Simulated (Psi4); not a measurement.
# CH2F2N (SMILES N[C](F)F): U-wB97X/6-311+G(d,p)

What is the energy change on altering one bond length of CH2F2N at U-wB97X/6-311+G**? 

The calculation is run with Psi4 1.11.

1 further run of the same task is left out (set aside as unsound or not needed).

### 1 The structure to begin with

CH2F2N has 6 atoms, charge 0, and is taken as a doublet. As SMILES, `N[C](F)F`. The shape is that of a GFN2-xTB optimisation. This is one conformer, not always the lowest.

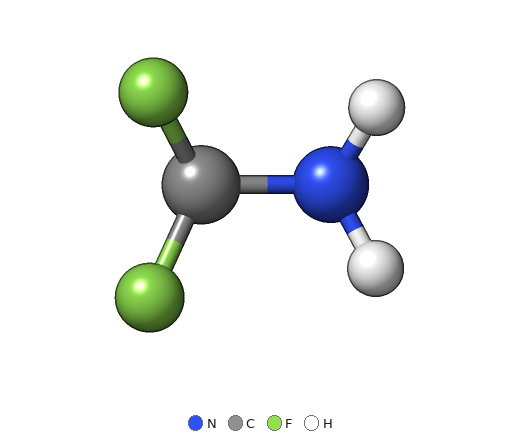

Viewed from a chosen angle; nitrogen blue, carbon grey, fluorine green, hydrogen white.

### 2 Energy and forces at U-wB97X/6-311+G(d,p)

calc.dat reads:

```
memory 1600 MB

molecule molecule1 {
  0 2
  N     -0.055670     0.765210     0.162270
  C     -0.430060    -0.545930    -0.007710
  F      0.159200    -1.443730     0.816100
  F     -0.384220    -1.004480    -1.276970
  H      0.207890     1.269690    -0.673600
  H      0.502860     0.959250     0.979920
  symmetry c1
  no_reorient
  no_com
}

set {
  basis                6-311+G**
  reference            uks
  puream               true
  e_convergence        1e-09
  d_convergence        1e-08
  scf_type             pk
  dft_radial_points    99
  dft_spherical_points 590
  maxiter              200
}

E, wfn = gradient('wb97x', return_wfn=True)
oeprop(wfn, 'QUADRUPOLE', 'LOWDIN_CHARGES', 'MULLIKEN_CHARGES', title='WB97X')
```

Launch:

```
$ psi4 -n 1 calc.dat calc.out
```

calc.out:

```text
Psi4 1.11 release

gradient() will perform analytic gradient computation.

   => Loading Basis Set <=

    Name: 6-311+G**
    Role: ORBITAL
    Keyword: BASIS

         ---------------------------------------------------------
                                   SCF
                              UKS Reference
                        1 Threads,   1525 MiB Core
         ---------------------------------------------------------

  ==> Geometry <==

    Molecular point group: c1
    Full point group: C1

    Geometry (in Angstrom), charge = 0, multiplicity = 2:

       Center              X                  Y                   Z               Mass
    ------------   -----------------  -----------------  -----------------  -----------------
         N           -0.055670000000     0.765210000000     0.162270000000    14.003074004430
         C           -0.430060000000    -0.545930000000    -0.007710000000    12.000000000000
         F            0.159200000000    -1.443730000000     0.816100000000    18.998403162730
         F           -0.384220000000    -1.004480000000    -1.276970000000    18.998403162730
         H            0.207890000000     1.269690000000    -0.673600000000     1.007825032230
         H            0.502860000000     0.959250000000     0.979920000000     1.007825032230

  Running in c1 symmetry.

  Rotational constants: A =      0.33803  B =      0.21992  C =      0.13793 [cm^-1]
  Rotational constants: A =  10133.99421  B =   6592.98430  C =   4135.02569 [MHz]
  Nuclear repulsion =  124.503114752314147

  Charge       = 0
  Multiplicity = 2
  Electrons    = 33
  Nalpha       = 17
  Nbeta        = 16

  ==> Algorithm <==

  SCF Algorithm Type is PK.
  DIIS enabled.
  MOM disabled.
  Fractional occupation disabled.
  Guess Type is SAD.
  Energy threshold   = 1.00e-09
  Density threshold  = 1.00e-08
  Integral threshold = 1.00e-12

  ==> Primary Basis <==

  Basis Set: 6-311+G**
    Blend: 6-311+G**
    Number of shells: 48
    Number of basis functions: 100
    Number of Cartesian functions: 104
    Spherical Harmonics?: true
    Max angular momentum: 2

  ==> DFT Potential <==

   => LibXC <=

    Version 7.1.2

   => Composite Functional: WB97X <=

    wB97X Hyb-GGA Exchange-Correlation Functional

    Deriv               =              1
    GGA                 =           TRUE
    Meta                =          FALSE

    Exchange Hybrid     =           TRUE
    MP2 Hybrid          =          FALSE

   => Exchange-Correlation Functionals <=

    1.0000   wB97X range-separated functional

   => Exact (HF) Exchange <=

    0.8423            HF,LR [omega = 0.3000]
    0.1577               HF

   => LibXC Density Thresholds  <==

    XC_HYB_GGA_XC_WB97X:  1.00E-14

   => Molecular Quadrature <=

    Radial Scheme          =       TREUTLER
    Pruning Scheme         =           NONE
    Nuclear Scheme         =       TREUTLER

    Blocking Scheme        =         OCTREE
    BS radius alpha        =              1
    Pruning alpha          =              1
    Radial Points          =             99
    Spherical Points       =            590
    Total Points           =         338775
    Total Blocks           =           2481
    Max Points             =            256
    Max Functions          =            100
    Weights Tolerance      =       1.00E-15

  ==> Integral Setup <==

  Using in-core PK algorithm.
   Calculation information:
      Number of atoms:                   6
      Number of AO shells:              48
      Number of primitives:             88
      Number of atomic orbitals:       104
      Number of basis functions:       100

      Integral cutoff                 1.00e-12
      Number of threads:                 1

  Performing in-core PK
  Using 38261325 doubles for integral storage.
  We computed 647818 shell quartets total.
  Whereas there are 692076 unique shell quartets.

  Computing range-separated integrals for PK
  We computed 647818 wK shell quartets total.
  Whereas there are 692076 wK unique shell quartets.

  ==> DiskJK: Disk-Based J/K Matrices <==

    J tasked:                  Yes
    K tasked:                  Yes
    wK tasked:                 Yes
    Omega:               3.000E-01
    Memory [MiB]:              762
    Schwarz Cutoff:          1E-12

  Cached 33.3% of DFT collocation blocks in 0.263 [GiB].

  Minimum eigenvalue in the overlap matrix is 1.6208556077E-03.
  Reciprocal condition number of the overlap matrix is 2.0993913765E-04.
    Using symmetric orthogonalization.

  ==> Pre-Iterations <==

  SCF Guess: Superposition of Atomic Densities via on-the-fly atomic UHF (no occupation information).

   -------------------------
    Irrep   Nso     Nmo
   -------------------------
     A        100     100
   -------------------------
    Total     100     100
   -------------------------

  ==> Iterations <==

                        Total Energy        Delta E     RMS |[F,P]|

   @UKS iter SAD:  -293.15501588968459   -2.93155e+02   0.00000e+00
   @UKS iter   1:  -293.55913074576040   -4.04115e-01   6.42015e-03 DIIS/ADIIS
   @UKS iter   2:  -293.59673488115919   -3.76041e-02   5.73682e-03 DIIS/ADIIS
   @UKS iter   3:  -293.70845519147861   -1.11720e-01   3.78663e-04 DIIS/ADIIS
   @UKS iter   4:  -293.70922489314751   -7.69702e-04   1.56529e-04 DIIS/ADIIS
   @UKS iter   5:  -293.70936151558266   -1.36622e-04   7.43868e-05 DIIS
   @UKS iter   6:  -293.70938740592254   -2.58903e-05   2.45865e-05 DIIS
   @UKS iter   7:  -293.70939275900355   -5.35308e-06   8.46955e-06 DIIS
   @UKS iter   8:  -293.70939414264416   -1.38364e-06   2.37479e-06 DIIS
   @UKS iter   9:  -293.70939426258070   -1.19937e-07   7.43841e-07 DIIS
   @UKS iter  10:  -293.70939427522285   -1.26421e-08   4.77385e-07 DIIS
   @UKS iter  11:  -293.70939427709607   -1.87322e-09   1.74890e-07 DIIS
   @UKS iter  12:  -293.70939427758663   -4.90559e-10   4.01134e-08 DIIS
   @UKS iter  13:  -293.70939427762295   -3.63229e-11   9.90579e-09 DIIS
  Energy and wave function converged.

  ==> Post-Iterations <==

   Electrons on quadrature grid:
      Nalpha   =   17.0000001941 ; deviation = 1.941e-07
      Nbeta    =   16.0000001793 ; deviation = 1.793e-07
      Ntotal   =   33.0000003734 ; deviation = 3.734e-07

   @Spin Contamination Metric:   3.255415912E-03
   @S^2 Expected:                7.500000000E-01
   @S^2 Observed:                7.532554159E-01
   @S   Expected:                5.000000000E-01
   @S   Observed:                5.000000000E-01

    Orbital Energies [Eh]
    ---------------------

    Alpha Occupied:

       1A    -24.770821     2A    -24.768768     3A    -14.434124
       4A    -10.446477     5A     -1.406492     6A     -1.347232
       7A     -1.076200     8A     -0.804077     9A     -0.708829
      10A     -0.691492    11A     -0.646569    12A     -0.631656
      13A     -0.565019    14A     -0.557626    15A     -0.533229
      16A     -0.451180    17A     -0.306554

    Alpha Virtual:

      18A      0.071161    19A      0.115747    20A      0.116150
      21A      0.120087    22A      0.160972    23A      0.166058
      24A      0.203555    25A      0.220639    26A      0.222602
      27A      0.274768    28A      0.281795    29A      0.302098
      30A      0.364407    31A      0.368284    32A      0.375446
      33A      0.384690    34A      0.403173    35A      0.417330
      36A      0.423414    37A      0.441590    38A      0.494668
      39A      0.596557    40A      0.642515    41A      0.647347
      42A      0.712406    43A      0.743444    44A      0.826267
      45A      0.855642    46A      0.874623    47A      0.940282
      48A      1.195418    49A      1.224734    50A      1.242473
      51A      1.394496    52A      1.414848    53A      1.418170
      54A      1.469595    55A      1.509096    56A      1.530479
      57A      1.621287    58A      1.649263    59A      1.660238
      60A      1.728837    61A      1.823016    62A      1.836445
      63A      1.933248    64A      1.948019    65A      2.037320
      66A      2.149629    67A      2.161989    68A      2.531885
      69A      2.534704    70A      2.618447    71A      2.752867
      72A      2.814573    73A      2.890326    74A      3.027761
      75A      3.050065    76A      3.192034    77A      3.371248
      78A      3.857548    79A      3.864809    80A      3.866717
      81A      3.874651    82A      3.943074    83A      3.986391
      84A      4.114296    85A      4.118792    86A      4.283723
      87A      4.475519    88A      4.832463    89A      5.003953
      90A      5.075664    91A      6.386024    92A      6.400329
      93A      6.432912    94A      6.464084    95A      6.616235
      96A      6.846310    97A     23.634786    98A     35.620080
      99A     66.755733   100A     66.771392

    Beta Occupied:

       1A    -24.768599     2A    -24.766365     3A    -14.431490
       4A    -10.436045     5A     -1.397648     6A     -1.340113
       7A     -1.067124     8A     -0.784620     9A     -0.701691
      10A     -0.682097    11A     -0.625538    12A     -0.613958
      13A     -0.558995    14A     -0.544845    15A     -0.530556
      16A     -0.424257

    Beta Virtual:

      17A      0.029724    18A      0.088628    19A      0.124875
      20A      0.130464    21A      0.142984    22A      0.167794
      23A      0.173118    24A      0.216741    25A      0.227398
      26A      0.228964    27A      0.280863    28A      0.295126
      29A      0.312824    30A      0.371469    31A      0.374237
      32A      0.377914    33A      0.393371    34A      0.412440
      35A      0.425350    36A      0.430076    37A      0.452509
      38A      0.497451    39A      0.598341    40A      0.652967
      41A      0.664361    42A      0.713618    43A      0.745791
      44A      0.831232    45A      0.856671    46A      0.881095
      47A      0.949828    48A      1.202958    49A      1.240072
      50A      1.256267    51A      1.399445    52A      1.418302
      53A      1.423247    54A      1.478053    55A      1.512130
      56A      1.533222    57A      1.637463    58A      1.666880
      59A      1.696504    60A      1.743992    61A      1.836094
      62A      1.853945    63A      1.942352    64A      1.949780
      65A      2.044902    66A      2.162504    67A      2.171275
      68A      2.541040    69A      2.554279    70A      2.628081
      71A      2.756714    72A      2.831861    73A      2.924683
      74A      3.039334    75A      3.055635    76A      3.199269
      77A      3.385058    78A      3.863150    79A      3.869836
      80A      3.872102    81A      3.881235    82A      3.949636
      83A      3.997459    84A      4.123326    85A      4.128061
      86A      4.288971    87A      4.483132    88A      4.837127
      89A      5.010786    90A      5.084324    91A      6.390800
      92A      6.408077    93A      6.438962    94A      6.467011
      95A      6.621173    96A      6.852878    97A     23.657139
      98A     35.623308    99A     66.757976   100A     66.773657

    Final Occupation by Irrep:
              A
    DOCC [    16 ]
    SOCC [     1 ]
    NA   [    17 ]
    NB   [    16 ]

  @UKS Final Energy:  -293.70939427762295

   => Energetics <=

    Nuclear Repulsion Energy =            124.5031147523141470
    One-Electron Energy =                -652.2813817393290492
    Two-Electron Energy =                 258.4266126519467548
    DFT Exchange-Correlation Energy =     -24.3577399425547689
    Empirical Dispersion Energy =           0.0000000000000000
    VV10 Nonlocal Energy =                  0.0000000000000000
    Total Energy =                       -293.7093942776229483

  UHF NO Occupations:
  HONO-2 :   15  A 1.9997648
  HONO-1 :   16  A 1.9989268
  HONO-0 :   17  A 1.0000000
  LUNO+0 :   18  A 0.0010732
  LUNO+1 :   19  A 0.0002352
  LUNO+2 :   20  A 0.0001218
  LUNO+3 :   21  A 0.0000716

Computation Completed

Properties will be evaluated at   0.000000,   0.000000,   0.000000 [a0]

Properties computed using the SCF density matrix

 Multipole Moments:

 ------------------------------------------------------------------------------------
     Multipole            Electronic (a.u.)      Nuclear  (a.u.)        Total (a.u.)
 ------------------------------------------------------------------------------------

 L = 1.  Multiply by 2.5417464519 to convert [e a0] to [Debye]
 Dipole X            :          8.5967677           -8.0964938            0.5002739
 Dipole Y            :         34.4621050          -33.4936192            0.9684858
 Dipole Z            :          5.2942978           -5.2002995            0.0939983
 Magnitude           :                                                    1.0941090

 ------------------------------------------------------------------------------------

	total time  =         28 seconds =       0.47 minutes

         ------------------------------------------------------------
                                   SCF GRAD
         ------------------------------------------------------------

  ==> Geometry <==

    Molecular point group: c1
    Full point group: C1

    Geometry (in Angstrom), charge = 0, multiplicity = 2:

       Center              X                  Y                   Z               Mass
    ------------   -----------------  -----------------  -----------------  -----------------
         N           -0.055670000000     0.765210000000     0.162270000000    14.003074004430
         C           -0.430060000000    -0.545930000000    -0.007710000000    12.000000000000
         F            0.159200000000    -1.443730000000     0.816100000000    18.998403162730
         F           -0.384220000000    -1.004480000000    -1.276970000000    18.998403162730
         H            0.207890000000     1.269690000000    -0.673600000000     1.007825032230
         H            0.502860000000     0.959250000000     0.979920000000     1.007825032230

  Nuclear repulsion =  124.503114752314147

  ==> Basis Set <==

  Basis Set: 6-311+G**
    Blend: 6-311+G**
    Number of shells: 48
    Number of basis functions: 100
    Number of Cartesian functions: 104
    Spherical Harmonics?: true
    Max angular momentum: 2

  ==> DirectJKGrad: Integral-Direct SCF Gradients <==

    Gradient:                    1
    J tasked:                  Yes
    K tasked:                  Yes
    wK tasked:                 Yes
    Omega:               3.000E-01
    Integrals threads:           1
    Schwarz Cutoff:          1E-12

  ==> DFT Potential <==

   => LibXC <=

    Version 7.1.2

   => Composite Functional: WB97X <=

    wB97X Hyb-GGA Exchange-Correlation Functional

    Deriv               =              1
    GGA                 =           TRUE
    Meta                =          FALSE

    Exchange Hybrid     =           TRUE
    MP2 Hybrid          =          FALSE

   => Exchange-Correlation Functionals <=

    1.0000   wB97X range-separated functional

   => Exact (HF) Exchange <=

    0.8423            HF,LR [omega = 0.3000]
    0.1577               HF

   => LibXC Density Thresholds  <==

    XC_HYB_GGA_XC_WB97X:  1.00E-14

   => Molecular Quadrature <=

    Radial Scheme          =       TREUTLER
    Pruning Scheme         =           NONE
    Nuclear Scheme         =       TREUTLER

    Blocking Scheme        =         OCTREE
    BS radius alpha        =              1
    Pruning alpha          =              1
    Radial Points          =             99
    Spherical Points       =            590
    Total Points           =         338775
    Total Blocks           =           2481
    Max Points             =            256
    Max Functions          =            100
    Weights Tolerance      =       1.00E-15

  -Total Gradient:
     Atom            X                  Y                   Z
    ------   -----------------  -----------------  -----------------
       1       -0.006370002757    -0.000162741811     0.002973030902
       2        0.012452404240     0.012875660443    -0.000416675150
       3       -0.002772759082    -0.007252209303     0.001766257795
       4       -0.003682045092    -0.007092116016    -0.003472091028
       5        0.000065133611     0.001436064971    -0.001310324494
       6        0.000313129139     0.000177957859     0.000444648433

	total time  =         10 seconds =       0.17 minutes

Properties will be evaluated at   0.000000,   0.000000,   0.000000 [a0]

Properties computed using the WB97X density matrix

 Multipole Moments:

 ------------------------------------------------------------------------------------
     Multipole            Electronic (a.u.)      Nuclear  (a.u.)        Total (a.u.)
 ------------------------------------------------------------------------------------

 L = 1.  Multiply by 2.5417464519 to convert [e a0] to [Debye]
 Dipole X            :          8.5967677           -8.0964938            0.5002739
 Dipole Y            :         34.4621050          -33.4936192            0.9684858
 Dipole Z            :          5.2942978           -5.2002995            0.0939983
 Magnitude           :                                                    1.0941090

 L = 2.  Multiply by 1.3450342976 to convert [e a0^2] to [Debye ang]
 Quadrupole XX       :        -27.8196734           10.6568321          -17.1628413
 Quadrupole XY       :        -10.4224702           11.6478170            1.2253468
 Quadrupole XZ       :        -20.7836609           21.0493997            0.2657388
 Quadrupole YY       :       -146.6589647          129.4845342          -17.1744305
 Quadrupole YZ       :         -7.1660012            6.8540845           -0.3119167
 Quadrupole ZZ       :        -96.0437909           79.5229786          -16.5208123
 Traceless XX        :         62.3544696          -62.5646162           -0.2101466
 Traceless YY        :        -56.4848217           56.2630859           -0.2217358
 Traceless ZZ        :         -5.8696479            6.3015303            0.4318824

 ------------------------------------------------------------------------------------
  Mulliken Charges: (a.u.)
   Center  Symbol    Alpha    Beta     Spin     Total
       1     N     3.78676  3.65529  0.13147 -0.44205
       2     C     3.32278  2.50827  0.81451  0.16895
       3     F     4.57722  4.55371  0.02351 -0.13093
       4     F     4.57835  4.55577  0.02259 -0.13412
       5     H     0.36906  0.36179  0.00727  0.26914
       6     H     0.36583  0.36517  0.00065  0.26900

   Total alpha = 17.00000, Total beta = 16.00000, Total charge = -0.00000

  Lowdin Charges: (a.u.)
   Center  Symbol    Alpha    Beta     Spin     Total
       1     N     3.60687  3.46603  0.14084 -0.07290
       2     C     3.30976  2.61883  0.69093  0.07141
       3     F     4.59748  4.52080  0.07668 -0.11828
       4     F     4.59235  4.52063  0.07172 -0.11298
       5     H     0.44773  0.43560  0.01212  0.11667
       6     H     0.44581  0.43811  0.00771  0.11608

  Total alpha = 17.00000, Total beta = 16.00000, Total charge = -0.00000

    Psi4 run time: 0:00:37.86
```

Run time: 39 s. Hardware: 1 thread of Intel Xeon Platinum 8375C at 2.90GHz (Ice Lake), shared host; peak memory 0.78 GiB.

(Continued in part 2 of 2.)
